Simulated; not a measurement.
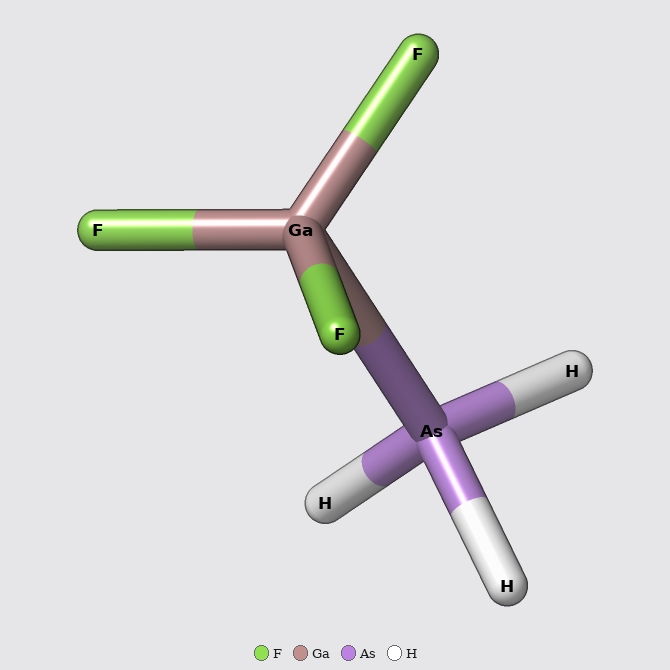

Starting geometry of the run.

Input file:

```yaml
crystal:
  periodic: [false, false, false]
  atoms:
    - {symbol: F, position_ang: [-0.086591, -1.747487, 1.722947]}
    - {symbol: Ga, position_ang: [0.746680, -1.216795, 0.275635]}
    - {symbol: F, position_ang: [2.353606, -0.547723, 0.478321]}
    - {symbol: F, position_ang: [0.430371, -2.106013, -1.200948]}
    - {symbol: As, position_ang: [-0.568209, 0.945773, -0.228250]}
    - {symbol: H, position_ang: [-1.672392, 1.340484, 0.710006]}
    - {symbol: H, position_ang: [-1.304068, 1.035336, -1.534291]}
    - {symbol: H, position_ang: [0.192804, 2.239425, -0.279220]}
basis:
  gaussian: {orbitals: "6-31G*"}
hamiltonian: {xc: {name: r2SCAN}, dispersion: d4}
md: {timestep: 0.5 fs, n_steps: 20, ensemble: nvt_nose_hoover, temperature: 1500, initial_velocities: maxwell_boltzmann, seed: 923}
```

It was started with:

```sh
dft run in.yaml --threads 4 --pin off --events-out ev --progress --plain --max-ram 10444MiB
```

What the program printed (its end):

```
mean field -121401.87800088 eV, -4461.4367273839 hartree, gradient 1.8e-5 eV, S^2 0.000000; 1 other end points of the search recorded, 0 dependent functions left out
the calculation of the forces begins
reference -121401.87801965 eV, -4461.4367280738 hartree; 47, 47 occupied and 74, 74 virtual orbitals, 1283 factors
md step    20: t =    10.00 fs  T =   684.0 K  F+E_penalty+E_count = -121401.91949128 eV  E_kin = 0.530519 eV  conserved = -121401.39000762 eV  (47 SCF iters, 3 dispersion substeps)
Total energy: -121401.91951005 eV, -4461.4382528178 hartree
Atom 0 at     0.037105    -1.734912     1.632538 Å, force    -3.029615    -2.286877     5.394703 eV/Å
Atom 1 at     0.728843    -1.180215     0.311738 Å, force     1.507332     0.849875    -5.988120 eV/Å
Atom 2 at     2.339583    -0.687202     0.523190 Å, force     1.644188     0.681871     0.109781 eV/Å
Atom 3 at     0.430246    -2.042781    -1.234002 Å, force     0.029939     0.480052     0.641147 eV/Å
Atom 4 at    -0.579504     0.930905    -0.236912 Å, force    -0.702279     0.038924    -0.600276 eV/Å
Atom 5 at    -1.596141     1.518709     0.781401 Å, force     0.481471    -0.074705    -0.765239 eV/Å
Atom 6 at    -1.405015     0.749095    -1.551694 Å, force     0.263079     0.217478     0.976249 eV/Å
Atom 7 at     0.226058     2.122368    -0.705303 Å, force    -0.194117     0.093382     0.231755 eV/Å
Dipole moment:    -0.750493     1.149638    -0.144846 e Å
```

The run converged.

Run time: a run of the calculation behind this (8 atoms in its input) took 68 s (wall time) on 4 threads of Arm Neoverse V2. The host was shared, and the program was a development build.
